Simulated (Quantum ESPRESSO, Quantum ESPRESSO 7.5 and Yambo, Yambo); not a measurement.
# TeWS (1T monolayer (Janus)): G0W0 with and without spin-orbit coupling

Is the spin-orbit change of the gap of TeWS (1T monolayer (Janus)) the same in DFT and in GW?

Program: Quantum ESPRESSO 7.5 and Yambo 5.3.0. Level of theory: PBE and many-body steps on it, plane waves. Results are calculated unless marked as measured.

## Step 1: The structure

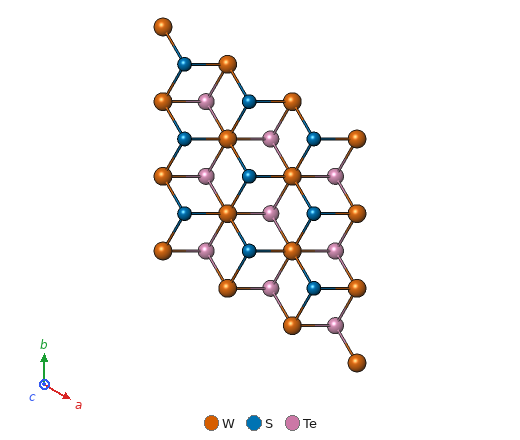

Start, viewed from above; tungsten orange, sulfur blue, tellurium pink. 3×3×1 cells are drawn. Some periodic images of atoms are drawn too.

The cell holds 3 atoms: 1 W, 1 S and 1 Te. Cell: a = 3.330 Å, b = 3.330 Å, c = 16.000 Å, α = 90.0°, β = 90.0°, γ = 120.0°. Vacuum lies along c.

The structure was relaxed with PBE. The runs that relaxed it are not among those shown. Spin-orbit coupling is left out unless a step names it.

## Step 2: Empty states on the mesh, 6×6×1 mesh, 72 bands

This step: Quantum ESPRESSO 7.5; DFT, PBE, plane waves, norm-conserving pseudopotentials.

The sums over transitions need many empty states on a uniform mesh; this step solves for them.

File pw.in:

```
&control
  calculation = 'nscf'
  prefix = 'x'
  outdir = 'o'
  pseudo_dir = 'pseudo'
/
&system
  ibrav = 0
  nat = 3
  ntyp = 3
  ecutwfc = 88.0
  nbnd = 72
  force_symmorphic = .true.
/
&electrons
  conv_thr = 1e-9
  electron_maxstep = 80
  diago_full_acc = .true.
  diago_thr_init = 5e-6
/
ATOMIC_SPECIES
  W 183.84 W.upf
  S 32.06 S.upf
  Te 127.6 Te.upf
CELL_PARAMETERS angstrom
  3.3296837682 -0.0000000000 0.0000000000
  -1.6648418841 2.8835907299 0.0000000000
  0.0000000000 0.0000000000 16.0000000000
ATOMIC_POSITIONS crystal
  W 0.0000000000 0.0000000000 0.5114268546
  S 0.3333333333 0.6666666667 0.6032849268
  Te 0.6666666667 0.3333333333 0.3852882187
K_POINTS automatic
  6 6 1 0 0 0
```

Run with:

```
$ OMP_NUM_THREADS=1 mpirun -n 4 pw.x -nk 4 -in pw.in > pw.out
```

What it wrote:

```text
Program PWSCF v.7.5 starts

     This program is part of the open-source Quantum ESPRESSO suite
     for quantum simulation of materials; please cite
         "P. Giannozzi et al., J. Phys.:Condens. Matter 21 395502 (2009);
         "P. Giannozzi et al., J. Phys.:Condens. Matter 29 465901 (2017);
         "P. Giannozzi et al., J. Chem. Phys. 152 154105 (2020);
     in publications or presentations arising from this work. More details at

     Atomic positions and unit cell read from directory:
     o/x.save/

     Message from routine setup:
[...]
-157.0607-107.1088-107.1085-107.0448 -71.5473 -35.8488 -35.7361 -35.7169
[...]
22.7953  23.0240  23.3745  23.5041  23.9729  24.6530  24.6882  24.9795
    24.9939  25.5543  26.0344  26.7685  26.8943  27.4846  27.7715  28.0559

          k = 0.0000-0.5774 0.0000 ( 14442 PWs)   bands (ev):

     [... further k-points ...]

     highest occupied, lowest unoccupied level (ev):     3.0699    3.4995

     XML data file, pseudopotentials, collected wavefunctions

=------------------------------------------------------------------------------=
   JOB DONE.
=------------------------------------------------------------------------------=
```

It took 18 s on 4 MPI ranks of Arm Neoverse V2, shared host; peak memory 0.73 GiB.

This step gave:

```
gap                                                           : 0.4296 eV
k of the valence top                                          : 0.3333, 0.3333, 0
k of the conduction bottom                                    : 0.1667, 0.1667, 0
least direct gap                                              : 0.6673 eV
k points computed                                             : 7
lowest point of the top converged band, above the valence top : 23.91 eV
```

On this mesh the gap is 0.430 eV.

The density comes from a self-consistent run that is not shown.

## Step 3: Conversion and set-up

This step: Yambo 5.3.0; conversion and set-up on PBE, plane waves, norm-conserving pseudopotentials.

The states are converted to the many-body program's format and the q mesh is built.

Run with:

```
$ (cd o/x.save; p2y > p2y.log; mv SAVE ../..); yambo > setup.log
```

What it wrote:

```text
 Yambo, version 5.3.0

 [02] CORE Variables Setup
 =========================

  [02.01] Unit cells
  ==================

  Cell kind             :  HCP
  Atoms in the cell     :  W  S  Te
  number of W  atoms    :  1
  number of S  atoms    :  1
  number of Te atoms    :  1

  List of atomic masses
  Mass of W     :  183.8400
  Mass of S     :  32.06000
  Mass of Te    :  127.6000

  List of atomic coordinates    : [cc]
  W1       :   0.00000   0.00000  15.46331  order 1
  S1       : -0.31461E-09   3.6328       18.241      order 2
[...]
BZ  Q-points                                      :   36

 K/Q-points units:
 rlu = crystal or reduced units; cc = cartesian coordinates; iku = interal k-units

 Q [1]          [rlu]:  0.000000  0.000000  0.000000
 Q [2]          [rlu]:  0.12456E-16  0.16667       0.0000
 Q [3]          [rlu]:  0.24912E-16  0.33333       0.0000
 Q [4]          [rlu]: -0.37368E-16 -0.50000       0.0000
 Q [5]          [rlu]:  0.166667  0.166667  0.000000
 Q [6]          [rlu]:  0.166667  0.333333  0.000000
 Q [7]          [rlu]:  0.333333  0.333333  0.000000

  [03.01] X indexes
  =================

   [03.01.01] Sigma indexes
   ========================

 [06] Game Over & Game summary
```

## Step 4: Scalar-relativistic

Now the one-shot GW correction: screening in the RPA, then the self-energy of the levels asked for.

This step: G0W0 on PBE, plane waves, norm-conserving pseudopotentials.

File gw1.in:

```
HF_and_locXC
gw0
dyson
ppa
em1d
rim_cut
rim_w
RandQpts= 3000000
RandGvec= 100 RL
CUTGeo= "slab z"
RandGvecW= 9 RL
EXXRLvcs= 88 Ry
VXCRLvcs= 352 Ry
Chimod= "HARTREE"
% BndsRnXp
 1 | 72 |
%
NGsBlkXp= 5.5 Ry
% LongDrXp
 1 | 1 | 0 |
%
% GbndRnge
 1 | 72 |
%
DysSolver= "n"
ExtendOut
PPAPntXp= 27.21138 eV
% QPkrange
 7 | 7 | 21 | 24 |
 5 | 5 | 21 | 24 |
 1 | 1 | 21 | 24 |
%
```

Run with:

```
$ OMP_NUM_THREADS=1 mpirun -n 4 yambo -F gw1.in -J gw1 -C gw1 > gw1.log
```

What it wrote:

```text
 Yambo, version 5.3.0

 [02] CORE Variables Setup
 =========================

  [... cell, symmetries and grids as in the set-up ...]

  [02.05] Energies & Occupations
  ==============================

  [X] === General ===
  [X] Electronic Temperature                        :  0.000000  0.000000 [eV K]
  [X] Bosonic    Temperature                        :  0.000000  0.000000 [eV K]
  [X] Finite Temperature mode                       : no
  [X] El. density                                   :  0.28642E+24 [cm-3]
  [X] Fermi Level                                   :  3.069917 [eV]

  [X] === Gaps and Widths ===
  [X] Conduction Band Min                           :  0.429560 [eV]
  [X] Valence Band Max                              :  0.000000 [eV]
  [X] Filled Bands                                  :  22
  [X] Empty Bands                                   :   23   72
  [X] Direct Gap                                    :  0.667250 [eV]
  [X] Direct Gap localized at k                     :   7
  [X] Indirect Gap                                  :  0.429560 [eV]
  [X] Indirect Gap between kpts                     :   7   5
  [X] Last valence band width                       :  1.012031 [eV]
  [X] 1st conduction band width                     :  1.108779 [eV]

 [03] Transferred momenta grid and indexing
 ==========================================

 IBZ Q-points                                      :   7
 BZ  Q-points                                      :   36

 K/Q-points units:
 rlu = crystal or reduced units; cc = cartesian coordinates; iku = interal k-units

 Q [1]          [rlu]:  0.000000  0.000000  0.000000
 Q [2]          [rlu]:  0.12456E-16  0.16667       0.0000
 Q [3]          [rlu]:  0.24912E-16  0.33333       0.0000
 Q [4]          [rlu]: -0.37368E-16 -0.50000       0.0000
 Q [5]          [rlu]:  0.166667  0.166667  0.000000
 Q [6]          [rlu]:  0.166667  0.333333  0.000000
 Q [7]          [rlu]:  0.333333  0.333333  0.000000

 [04] Coloumb potential Random Integration (RIM)
 ===============================================

 Performing RIM of v_slab

  [04.01] RIM initialization
  ==========================

  * Diagonal components only detected *

  8 x (sBL volume)        :  0.053171 [a.u.]
  sBZ random points       :  3000000
  Points outside the sBZ  :  24001124
  RL volume               :  0.239269 [a.u.]
  Integrated volume       :  0.239258 [a.u.]

  [04.02] RIM integrals
  =====================

  Gamma point sphere radius             :  0.045123 [a.u.]
  Points outside the sphere             :  2398760
  [Int_sBZ(q=0) 1/q^2]*(Vol_sBZ)^(-1/3) =:  7.599685
                                 should be <:  7.795600

  Summary of Coulomb integrals for non-metallic bands |Q|[au] RIM/Bare

  Q [1] 0.100000E-4 0.974869 * Q [2] 0.192175 1.055569
  Q [5] 0.332856 1.038406 * Q [3] 0.384349 1.031464
  Q [6] 0.508446 1.019467 * Q [4] 0.576524 1.015540
  Q [7] 0.665713 1.011492
  Non-periodic chartesian directions : none
  Optical renormalization            :  30.23562 [au]
  Polarizability dimension           : length

 [05] Coloumb potential CutOffslab
 =================================

 Cut directionsZ
 Slab Cutoff:Z
 Symmetry test passed : yes

 [06] Dipoles
 ============

  [06.01] Setup: observables and procedures
  =========================================

  [WARNING] [x,Vnl] slows the Dipoles computation. To neglect it rename the ns.kb_pp file

 [07] Dynamic Dielectric Matrix (PPA)
 ====================================

 [WR./gw1//ndb.pp]---------------------------------------------------------------
  Brillouin Zone Q/K grids (IBZ/BZ)                :    7   36    7   36
  RL vectors                                       :  17659 [WF]
  Coulomb cutoff potential                         : slab z
  Electronic Temperature                           :  0.000000 [K]
  Bosonic    Temperature                           :  0.000000 [K]
  PPA    diel. fun.  energies                      : Perdew, Burke & Ernzerhof(X)+Perdew, Burke & Ernzerhof(C)
[...]
<23|nlXC|23> = -11.74284 -0.27579E-17 <23|lXC|23> = -14.57383 -0.28323E-15
 <24|nlXC|24> = -11.74281 -0.57922E-18 <24|lXC|24> = -14.57382  0.000000

  Corrections @ K [5] :  [eV]
 <21|nlXC|21> = -15.62328 -0.37819E-17 <21|lXC|21> = -13.86435  0.11801E-16
 <22|nlXC|22> = -14.84055  0.83897E-17 <22|lXC|22> = -14.71013 -0.47204E-16
[...]
Corrections @ K [7] :  [eV]
[...]
<22|nlXC|22> = -13.38163  0.33853E-18 <22|lXC|22> = -14.35591 -0.47204E-16
 <23|nlXC|23> = -12.19192  0.81195E-17 <23|lXC|23> = -15.34956 -0.25962E-15
 <24|nlXC|24> = -11.56501 -0.36873E-17 <24|lXC|24> = -15.98850  0.000000

  [08.01] Hartree-Fock occupations report
  =======================================

  [Hartree-Fock] === General ===
  [Hartree-Fock] Electronic Temperature             :  0.000000  0.000000 [eV K]
  [Hartree-Fock] Bosonic    Temperature             :  0.000000  0.000000 [eV K]
  [Hartree-Fock] Finite Temperature mode            : no
  [Hartree-Fock] El. density                        :  0.28642E+24 [cm-3]
  [Hartree-Fock] Fermi Level                        :  3.069917 [eV]

  [Hartree-Fock] === Gaps and Widths ===
  [Hartree-Fock] Conduction Band Min                :  0.638863 [eV]
  [Hartree-Fock] Valence Band Max                   :  0.974280 [eV]
  [Hartree-Fock] Filled Bands                       :  22
  [Hartree-Fock] Empty Bands                        :   23   72
  [Hartree-Fock] Direct Gap                         :  1.173278 [eV]
  [Hartree-Fock] Direct Gap localized at k          :   6
  [Hartree-Fock] Indirect Gap                       : -0.335417 [eV]
  [Hartree-Fock] Indirect Gap between kpts          :   7   6
  [Hartree-Fock] Last valence band width            :  1.986312 [eV]
  [Hartree-Fock] 1st conduction band width          :  3.263888 [eV]

 [09] Dyson equation: Newton solver
 ==================================

  [09.01] RIM-W interpolation
  ===========================

  [WARNING] RIM-W works only for 2D semiconductors with slab cutoff
  Found compatible q grid: 2D
  q_min[ 1 ]:  0.16667      0.40519E-11   0.0000     [rlu]
   0.166667  0.083333  0.000000 [iku]
  q_min[ 2 ]:  0.12456E-16  0.16667       0.0000     [rlu]
   0.12456E-16  0.16667       0.0000     [iku]
  G-vectors :   9
  G-vectors loaded:   63
  Number of interpolated frequencies:  2

  Evaluating coefficients q = 0
  Evaluating coefficients q = 0

  [09.02] RIM-W integrals
  =======================

  8 x (sBL volume)        :  0.053171 [a.u.]
  sBZ random points       :  3000000
  Points outside the sBZ  :  24001124
  RL volume               :  0.239269 [a.u.]
  Integrated volume       :  0.239258 [a.u.]

  [09.03] RIM integrals
  =====================

  Comparison between head Wc = W - v averages: < Wc > [au] RIM-W/RIM

   < -Wc [Q = 1] > 0.552234E-1 0.208445E-3 * < -Wc [Q = 2] > 0.006098 0.005909
   < -Wc [Q = 3] > 0.001052 0.001030 * < -Wc [Q = 4] > 0.351790E-3 0.348166E-3
   < -Wc [Q = 5] > 0.001540 0.001499 * < -Wc [Q = 6] > 0.494826E-3 0.488526E-3
   < -Wc [Q = 7] > 0.232350E-3 0.230339E-3

  Comparison between head Wc = W - v averages: < Wc > [au] RIM-W/RIM

   < -Wc [G = 1,G`=0] > 0.552234E-1 0.208445E-3 * < -Wc [G = 2,G`=0] >-0.002792 0.000000
   < -Wc [G = 3,G`=0] >-0.002792 0.000000 * < -Wc [G = 4,G`=0] >-0.326001E-4  0.00000
   < -Wc [G = 5,G`=0] >-0.325939E-4  0.00000 * < -Wc [G = 6,G`=0] > 0.197863E-3  0.00000
   < -Wc [G = 7,G`=0] > 0.197857E-3  0.00000 * < -Wc [G = 8,G`=0] >-0.205488E-4  0.00000
   < -Wc [G = 9,G`=0] >-0.205487E-4  0.00000

 [10] G0W0 (W PPA)
 =================

 [  GW  ] Bands range     :    1   72
 [GW/PPA] G damping       :  0.100000 [eV]

 QP @ state[ 1 ] K range:  1  1
 QP @ state[ 1 ] b range:  21  24
 QP @ state[ 2 ] K range:   5   5
 QP @ state[ 2 ] b range:  21  24
 QP @ state[ 3 ] K range:   7   7
 QP @ state[ 3 ] b range:  21  24

  Sc/G bands                                       :    1   72
  Sc/G damping                                     :  0.100000 ev
  Sc bands terminator                              : no
  Sx RL components                                 :  14467

  QP @ state[ 1 ] K range                          :  1  1
  QP @ state[ 1 ] b range                          :  21  24
  QP @ state[ 2 ] K range                          :   5   5
  QP @ state[ 2 ] b range                          :  21  24
  QP @ state[ 3 ] K range                          :   7   7
  QP @ state[ 3 ] b range                          :  21  24
  GF energies kind                                 : Perdew, Burke & Ernzerhof(X)+Perdew, Burke & Ernzerhof(C)
  GF WF`s kind                                     : Perdew, Burke & Ernzerhof(X)+Perdew, Burke & Ernzerhof(C)
  Xs energies kind                                 : Perdew, Burke & Ernzerhof(X)+Perdew, Burke & Ernzerhof(C)
  Xs WF`s kind                                     : Perdew, Burke & Ernzerhof(X)+Perdew, Burke & Ernzerhof(C)

 [14] Game Over & Game summary
```

Numbers from this step:

| Property | Result |
| --- | --- |
| G0W0 gap on the points computed | 0.7032 eV |
| starting gap on the mesh | 0.4296 eV |
| k of the valence top | 0.3333, 0.3333, 0 |
| k of the conduction bottom | 0.1667, 0.1667, 0 |
| least direct G0W0 gap on the computed points | 0.9959 eV |
| Z at the valence top | 0.6733 |
| Z at the conduction bottom | 0.6657 |

The gap on the mesh goes from 0.43 eV to 0.70 eV, a correction of +0.27 eV.

## Step 5: Empty states on the mesh, 6×6×1 mesh, 144 bands

This step: Quantum ESPRESSO 7.5; DFT, PBE with spin-orbit coupling, plane waves, norm-conserving pseudopotentials.

pw.in, as its differences from that of step 2:

```diff
@@ -11,4 +11,6 @@
   ecutwfc = 88.0
-  nbnd = 72
+  nbnd = 144
   force_symmorphic = .true.
+  noncolin = .true.
+  lspinorb = .true.
 /
```

Run with:

```
$ OMP_NUM_THREADS=1 mpirun -n 4 pw.x -nk 4 -in pw.in > pw.out
```

What it wrote:

```text
[banner, memory and clock lines left out]
Program PWSCF v.7.5 starts

     Atomic positions and unit cell read from directory:
     o/x.save/

     Message from routine setup:
     using ibrav=0 with symmetry is DISCOURAGED, use correct ibrav instead

     G-vector sticks info

     bravais-lattice index     =            0
     lattice parameter (alat)  =       6.2922  a.u.
     unit-cell volume          =    1036.7002 (a.u.)^3
     number of atoms/cell      =            3
     number of atomic types    =            3
     number of electrons       =        44.00
[...]
[... 6 further rows ...]
[...]
k = 0.0000 0.3849 0.0000 ( 14464 PWs)   bands (ev):

  -156.8849-156.8849-113.7026-113.7026-104.0161-104.0161-103.9748-103.9748
[...]
[... 6 further rows ...]
    25.4266  25.4621  25.8174  25.8275  26.2930  26.3760  27.1010  27.1558
    27.5291  27.5553  27.8648  27.9561  28.0221  28.0328  28.2293  28.2325

          k = 0.0000-0.5774 0.0000 ( 14442 PWs)   bands (ev):

     [... further k-points ...]

     highest occupied, lowest unoccupied level (ev):     3.0744    3.3149

     XML data file, pseudopotentials, collected wavefunctions
```

Wall time 94 s (4 MPI ranks); peak memory 1.8 GiB; 6.3 min of CPU time.

This step gave:

```
gap                                                           : 0.2406 eV
k of the valence top                                          : 0.3333, 0.3333, 0
k of the conduction bottom                                    : 0.1667, 0.1667, 0
least direct gap                                              : 0.4972 eV
k points computed                                             : 7
lowest point of the top converged band, above the valence top : 23.95 eV
```

On this mesh the gap is 0.241 eV.

The density comes from a self-consistent run that is not shown, made with spin-orbit coupling and fully relativistic files.

[end of part 1 of 2]

[Paths, hosts, dates, memory and timing lines, banners, echoed tables and standing remarks are left out of the program output.]

[Logs are printed without paths, hosts, clocks, repeated set-up lines and the standing remarks that a program may print on its own settings, such as how far it seeks lower states.]

[Runs of the session that timed out or met a known fault of the program may be left out.]

[Hosts, paths, dates, database ids (printed as entryN), source tags and the programs' standing remarks are cut or masked in the printed files.]
